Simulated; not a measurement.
# Molecular dynamics of C2H10O3Si2 (part 4 of 4)

Continued. System: C2H10O3Si2. Method: RKS PBE/6-31G*. It belongs to a series of runs on one base structure; here: dynamics from the start.

Geometry of the input (Å):
```
Si -0.4935  -0.4444  -0.1228
O  -0.9809  -0.7067  1.4505
Si -0.6645  0.0057  2.9300
H  -1.6725  -0.5109  3.9103
H  0.7130  -0.3509  3.4134
H  -0.7701  1.5027  2.8557
O  1.0852  0.0347  -0.2466
C  2.1937  -0.8492  -0.0454
H  2.0400  -1.8133  -0.5613
H  3.0909  -0.3601  -0.4584
H  2.3599  -1.0391  1.0314
H  -1.2875  0.6722  -0.7060
O  -0.6645  -1.8771  -0.9430
C  -1.7757  -2.7573  -0.7638
H  -1.9644  -2.9615  0.3055
H  -2.6957  -2.3391  -1.2149
H  -1.5395  -3.7059  -1.2731
```

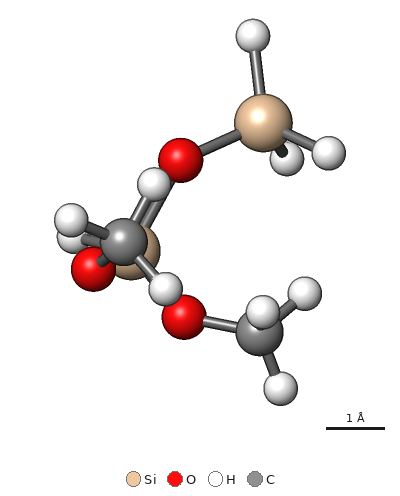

The geometry at step 191 of the log (ball-and-stick view, seen at a tilt).

## Trajectory as extended XYZ, continued
```
17
Properties=species:S:1:pos:R:3:forces:R:3 step=82 time_fs=41.0 energy=-24116.96354 temperature=507.1
Si   -0.5216   -0.3602   -0.2092    0.7949  -0.4811  -0.3185
O    -0.9810   -0.7500    1.3257   -0.2800   0.7455   2.1204
Si   -0.6119   -0.0796    2.8691    1.1368  -2.0406  -0.4346
H    -1.5271   -0.2534    4.0151   -1.0129   0.2017  -0.2103
H     0.4908   -0.9674    3.5361   -0.1909   0.6937  -0.7260
H    -0.2165    1.3032    2.6508    0.2117   0.7941   0.0938
O     1.1348    0.0272   -0.2503   -2.6991   1.7490  -1.2254
C     2.1380   -0.7820    0.2077    0.1906  -3.1120  -0.6325
H     1.8992   -1.8638   -0.1052    0.0940   0.6627   1.1335
H     3.0760   -0.6914   -0.3409    0.5022   1.0219  -0.1134
H     2.2632   -0.6338    1.2775    0.4005  -0.3701   0.5547
H    -1.3662    0.7477   -0.7886    0.5905  -0.0792   0.1253
O    -0.8276   -1.7960   -0.9974    1.0383   1.1538  -0.9972
C    -1.6751   -2.7895   -0.5546   -1.7692  -0.7883  -0.3971
H    -1.7593   -2.7684    0.5318   -0.6875  -0.0060   0.3031
H    -2.6424   -2.8780   -1.1469    0.0859   1.1648   0.8837
H    -1.3599   -3.7685   -0.8301    1.5942  -1.3098  -0.1597
17
Properties=species:S:1:pos:R:3:forces:R:3 step=109 time_fs=54.5 energy=-24117.05845 temperature=589.2
Si   -0.5455   -0.3354   -0.2593   -1.5270  -0.3922   2.0763
O    -0.9722   -0.7039    1.3616   -0.0677   0.1125  -1.1550
Si   -0.5650   -0.1138    2.8440   -0.6885  -0.5147   1.0302
H    -1.9244   -0.2160    3.6065    0.9726   0.2029  -0.0855
H     0.5188   -0.9724    3.5580   -0.5507   0.3962  -0.3764
H    -0.0575    1.2944    2.8148   -0.0008   0.1101   0.0180
O     1.0051   -0.0257   -0.2475    3.8529  -0.3771   0.4165
C     2.1605   -0.8386    0.2873   -0.9673   2.1618  -0.7296
H     2.0754   -1.9228    0.3004   -0.3953  -0.4070  -0.6777
H     2.9807   -0.4215   -0.3120    0.2976  -0.6633  -0.0450
H     2.3449   -0.5437    1.3179   -0.1187   0.3147   0.5489
H    -1.1410    1.0038   -0.6189   -0.1619  -0.5699  -0.2964
O    -0.8086   -1.7324   -1.0699   -1.2802  -1.3899   0.2837
C    -1.6505   -2.8557   -0.4832    0.0366   3.9653  -0.1697
H    -1.8366   -2.7180    0.5762    0.2138   0.2417   0.6091
H    -2.6008   -2.7552   -0.9723   -0.7371  -0.6343  -0.7011
H    -1.0859   -3.6999   -0.6371    1.1220  -2.5568  -0.7462
17
Properties=species:S:1:pos:R:3:forces:R:3 step=136 time_fs=68.0 energy=-24117.00289 temperature=602.1
Si   -0.5937   -0.3491   -0.2135    2.6809  -0.4577  -2.5390
O    -0.9772   -0.6399    1.3182   -0.5760  -0.0542   1.0664
Si   -0.5447   -0.1467    2.8451   -0.5181   1.4121   0.7389
H    -1.9536    0.1277    3.4488    0.9413  -0.7101   0.2367
H     0.5623   -1.0314    3.3895   -0.6716  -0.1286   0.1064
H     0.0665    1.2549    3.0067   -0.0708  -0.4514  -0.4437
O     1.1039   -0.0741   -0.2451   -3.0247   2.5259  -1.5657
C     2.1108   -0.7591    0.3219    2.2041  -1.1139   1.4562
H     1.8183   -1.7901    0.3090    0.4095  -1.5690   0.1227
H     3.1265   -0.6574   -0.1842   -1.0175   0.1443   0.0316
H     2.3077   -0.5119    1.4052   -0.1899   0.1837  -0.3591
H    -1.2025    0.8216   -0.9351    0.1173  -0.2070   0.4186
O    -0.8988   -1.7620   -1.1228    0.5305   2.2979   0.0352
C    -1.5608   -2.7920   -0.4952    0.7257  -2.3666   1.2952
H    -1.7276   -2.5977    0.5751    0.0636  -0.1479   0.2296
H    -2.5320   -2.9993   -0.8941   -1.0862  -0.1055  -0.8749
H    -0.9490   -3.7535   -0.5716   -0.5182   0.7481   0.0450
17
Properties=species:S:1:pos:R:3:forces:R:3 step=164 time_fs=82.0 energy=-24116.59989 temperature=456.0
Si   -0.5149   -0.3945   -0.2688   -1.3869   1.7958   0.9079
O    -1.0428   -0.5775    1.3390   -0.0954   0.1183  -0.3754
Si   -0.5395   -0.1349    2.8724    0.0059  -0.5756   0.3526
H    -1.5448   -0.1708    4.0602   -0.0957   0.8921  -1.0173
H     0.0611   -1.3880    3.4334    0.9529   0.0935  -0.1503
H     0.3359    1.1316    2.6876   -0.4346  -0.6513   0.5345
O     1.0632    0.0174   -0.3310    1.7943  -1.5837   0.9819
C     2.1099   -0.8313    0.4401   -0.1863   1.3712  -1.7514
H     2.0176   -1.9595    0.4482   -0.8676   0.9469   0.3569
H     2.9993   -0.6935   -0.2279   -0.1686   0.2799   0.8260
H     2.1838   -0.2939    1.4212    0.3086  -0.8928  -0.4762
H    -1.3073    0.7175   -0.9096    0.4916   0.0444   0.2215
O    -0.9862   -1.6691   -1.1470   -0.6812  -2.7104   0.5159
C    -1.5283   -2.8661   -0.4568    1.1462  -1.8812  -1.8338
H    -1.6511   -2.6759    0.6417   -0.4448  -0.1991  -0.8359
H    -2.4344   -3.2166   -1.0872    0.7910   0.7849   1.3797
H    -0.7863   -3.8238   -0.5905   -1.1294   2.1671   0.3634
17
Properties=species:S:1:pos:R:3:forces:R:3 step=191 time_fs=95.5 energy=-24116.66145 temperature=542.6
Si   -0.4851   -0.3716   -0.3049   -1.2930   0.3724   1.9269
O    -1.1274   -0.5054    1.3655    0.9400  -0.0489  -1.6297
Si   -0.5223   -0.1836    2.9004    0.4311   2.0185  -0.6704
H    -1.6271    0.4237    3.8074    0.5051  -0.8219  -0.3772
H     0.3503   -1.2847    3.3173   -0.1360  -0.8088   0.6196
H     0.5764    0.9386    2.8895   -0.7451  -0.4309  -0.0952
O     1.1513   -0.0023   -0.3391   -0.8388   0.5996  -0.4901
C     2.0465   -0.7515    0.4134   -1.0537  -2.2271   2.1558
H     1.5211   -1.7700    0.6013    1.7322   0.4601  -0.5936
H     3.0644   -0.7216    0.0471    0.3697  -0.5643  -0.9144
H     2.1785   -0.4401    1.4709   -0.3558   0.7798  -0.0029
H    -0.9827    0.9447   -0.7813   -0.3121  -0.3625  -0.4471
O    -1.1040   -1.7261   -1.1194    0.8352   1.9388   0.1261
C    -1.4552   -2.9423   -0.5135   -1.4233  -1.0741   0.7602
H    -1.8071   -2.7977    0.5545    0.8230  -0.0717  -0.4773
H    -2.4888   -3.2915   -0.9802    2.2796  -0.0216   0.1450
H    -0.5222   -3.6259   -0.5608   -1.7579   0.2626  -0.0356
17
Properties=species:S:1:pos:R:3:forces:R:3 step=218 time_fs=109.0 energy=-24117.01225 temperature=773.3
Si   -0.5337   -0.3206   -0.2486    1.0040  -0.6065  -2.6287
O    -1.1180   -0.4325    1.2624    1.0239   0.0702   2.6457
Si   -0.4739   -0.2086    2.8847   -1.3225   1.0925  -1.2325
H    -1.7376    0.3442    3.4890    0.2872  -0.2175   0.3720
H     0.0320   -1.4153    3.5968   -0.0055  -0.2805  -0.2102
H     0.5816    0.8880    3.0068   -0.1921  -0.4046  -0.2399
O     1.1686   -0.0057   -0.3892   -1.3463  -1.5492   1.1482
C     2.0353   -0.7987    0.5214   -0.6328   0.0732  -2.1854
H     1.8088   -1.8902    0.6084   -0.7506   0.5208   0.5289
H     2.9623   -0.8728   -0.0267    1.0569   0.4668  -0.0244
H     2.1143   -0.2040    1.4127    0.3893  -0.1669   1.0742
H    -1.0373    0.7307   -1.1679   -0.1670   0.2542   0.3430
O    -1.1615   -1.6778   -1.0686    0.3912  -0.9386   0.7219
C    -1.4085   -3.0242   -0.5217   -0.4604   1.2573  -0.5419
H    -1.7036   -2.9794    0.5409   -0.4145  -0.0403  -0.2070
H    -2.0945   -3.5807   -1.1906   -0.7583   0.7341   0.3312
H    -0.5903   -3.7030   -0.5986    1.8974  -0.2650   0.1050
17
Properties=species:S:1:pos:R:3:forces:R:3 step=245 time_fs=122.5 energy=-24116.84224 temperature=737.2
Si   -0.5614   -0.2983   -0.2962   -0.8229  -0.7442   0.8465
O    -1.0025   -0.3480    1.3277   -0.8325   0.1044  -3.0097
Si   -0.4929   -0.2127    2.8188    0.1275  -0.5658   2.3629
H    -1.5922    0.1523    3.7228   -0.3976   0.8807   0.2811
H    -0.3930   -1.6025    3.3840    0.8550  -0.1398  -0.0347
H     0.6944    0.6889    2.8800    0.1510  -0.0147   0.3574
O     1.0599   -0.1017   -0.3694    2.6067  -0.5037   1.1302
C     2.0654   -0.8175    0.5504   -0.5056   2.3130  -1.7204
H     1.6711   -1.7473    0.7968   -0.6191  -2.4469   0.0949
H     3.0693   -0.8735    0.0636   -0.7575   0.0232  -0.0872
H     2.1806   -0.3364    1.5205   -0.0349   0.8743   0.1132
H    -1.2583    0.7435   -1.0713    0.2157   0.3288   0.0234
O    -1.1768   -1.6665   -0.9588   -0.0677   0.4097  -0.4378
C    -1.3131   -3.0248   -0.5656   -0.1635   3.1963   1.5491
H    -1.7430   -3.1160    0.4121   -0.4829   0.0239   1.1714
H    -1.9682   -3.4078   -1.2371   -2.0543  -1.9409  -2.4261
H    -0.3853   -3.4545   -0.5526    2.7825  -1.7984  -0.2141
17
Properties=species:S:1:pos:R:3:forces:R:3 step=273 time_fs=136.5 energy=-24116.68819 temperature=699.7
Si   -0.5944   -0.2913   -0.3256    1.6935   0.6499   0.6874
O    -0.9547   -0.2382    1.2332   -1.0862   0.3502   3.5924
Si   -0.5231   -0.2405    2.8731    1.5928  -0.6378  -2.3002
H    -1.3166    0.5981    3.7279   -1.3625   0.0371   0.7119
H     0.0488   -1.6131    3.0860   -0.9057  -0.3410   0.6089
H     0.7708    0.3996    3.1316    0.6589   0.7236  -0.1124
O     1.0617   -0.2330   -0.3011   -2.2113   1.2994  -2.6157
C     1.9655   -0.7995    0.4997    3.5383  -0.0166   1.3082
H     1.7401   -1.8112    0.8908    0.0087  -0.1292  -0.2017
H     2.9469   -0.7777   -0.0859   -0.6013  -0.6993   0.6496
H     2.2097   -0.1441    1.3843   -0.3139  -0.3695  -0.1570
H    -1.0707    0.9729   -0.8789   -0.2295  -0.0041  -0.8132
O    -1.2116   -1.6427   -0.9038   -0.9920  -1.2162  -1.5849
C    -1.2013   -3.0267   -0.5928    0.7413  -0.0376  -0.2270
H    -1.7440   -3.2126    0.3318    0.1656   0.0284   0.8317
H    -1.7908   -3.5990   -1.3277    0.2586   0.2032  -0.4805
H    -0.1352   -3.4160   -0.5627   -0.9553   0.1595   0.1025
17
Properties=species:S:1:pos:R:3:forces:R:3 step=300 time_fs=150.0 energy=-24116.56224 temperature=679.8
Si   -0.5900   -0.2570   -0.3135   -0.9899  -2.0423   0.8115
O    -1.0181   -0.0990    1.3400    0.3646  -0.1304  -1.8148
Si   -0.4815   -0.2567    2.9027   -2.1644  -1.4051   0.3204
H    -1.6577    0.2562    3.6203   -0.1389   0.6596   0.5851
H    -0.5811   -1.7067    3.5151    0.7423   0.7086  -0.7341
H     0.7266    0.4865    3.1556    1.0414   0.3712   0.2921
O     1.0281   -0.2734   -0.4198    2.8549  -0.6163   0.8556
C     2.0569   -0.8349    0.5407   -2.5646  -1.5022  -0.6972
H     1.7126   -1.9214    0.8940    0.3726   2.0799  -0.1988
H     2.9685   -1.0805   -0.0346    0.0154   0.8039   0.1514
H     2.1202   -0.1023    1.3795    0.5449  -0.6121  -0.3848
H    -1.0015    0.6856   -1.3543   -0.3731   0.6397   0.2511
O    -1.3098   -1.6588   -0.9873    0.4733  -0.3198   1.0546
C    -1.1123   -3.0483   -0.5912    1.7852  -0.8119  -1.6361
H    -1.5525   -3.3102    0.4271   -0.1240   0.1685  -1.2600
H    -1.4672   -3.6827   -1.5675    0.3021   1.0955   2.6088
H     0.0600   -3.3652   -0.4954   -2.1418   0.9131  -0.2050
```

## Results in brief

| quantity | value |
| --- | --- |
| outcome | finished |
| mean temperature over the second half | 671 K |
| trajectory | 300 steps, 150 fs |
| ensemble | nvt_nose_hoover |
| temperature in the input | 1000.0 K |
| time step | 0.5 fs |
| potential energy (last step) | −24116.5623 eV |
| mean-field energy (last step) | −24116.5623 eV |
| largest force (length of the vector) (last step) | 3.053 eV/Å |
| hardware | 4 threads of AMD EPYC (Zen 3), 24 GiB of memory available, shared host |
| wall time | 8.6 min (CPU time 32 min) |
| peak memory | 0.23 GiB |

## Remarks

So short a trajectory is not equilibrated. The mean temperature stays far from the 1000 K of the thermostat over the second half: the run isn't equilibrated.
